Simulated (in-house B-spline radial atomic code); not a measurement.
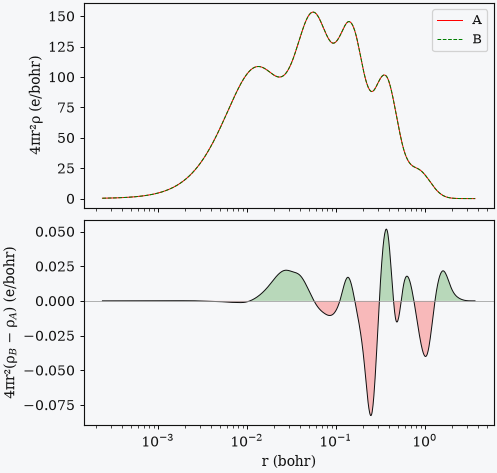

The Po¹⁰⁺ ion in [Xe] 4f14 5d6 (high spin) was computed by two methods: B3LYP; B97-1. Both runs are non-relativistic, spin-polarised and spherical. Computed with an in-house B-spline radial code.

The plot shows both radial densities and the radial density of run B less that of run A; on the logarithmic r axis, areas aren't charges.

A is B97-1 and B is B3LYP.

Where does the charge move between the methods?

B holds 0.021 electrons more than A where the difference is positive (most at r = 0.37 bohr) and as many fewer where it is negative (most at r = 0.25 bohr), out of 74 electrons.

Run times: of two timed runs behind this, the shorter needed 0.73 s of wall time and the longer 0.75 s, on one thread (processor not recorded).
